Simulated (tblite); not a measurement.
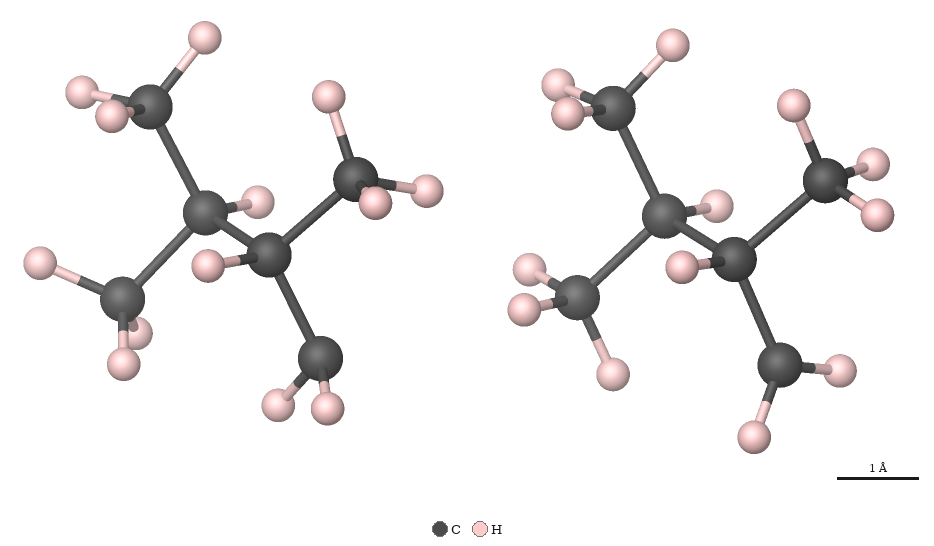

Two geometries of C$_{6}$H$_{13}$ (multiplicity 2), drawn at one scale. One is the start of a relaxation, the other its converged end. The picture is a ball-and-stick view, seen at a tilt.

The calculation used tblite 0.8.0, GFN2-xTB geometry optimisation, gas phase. 

Which geometry has the lower energy?

Answer. The right one is the relaxed one. An H atom moves most after the best rigid fit: 1.26 Å. By element the largest moves are H 1.26 Å, C 0.17 Å. Some distances before and after: C–C 1.506 → 1.555 Å, C–H 1.134 → 1.088 Å, C–H 1.116 → 1.071 Å, C–H 1.095 → 1.074 Å. Bond angles that change, for instance: C–C–H 107.7° → 121.9°, H–C–H 108.2° → 118.5°, H–C–H 115.0° → 108.7°. Groups turn about C–C by about 55°, C–C by about 25°. The energy falls by 19.7 kcal/mol in 129 geometry steps.

The GFN2-xTB geometry optimisation behind this (19 atoms in its input) took 0.53 s (wall time) on one thread of Arm Neoverse V2, with a peak memory of 0.18 GiB. The host was shared with other jobs.
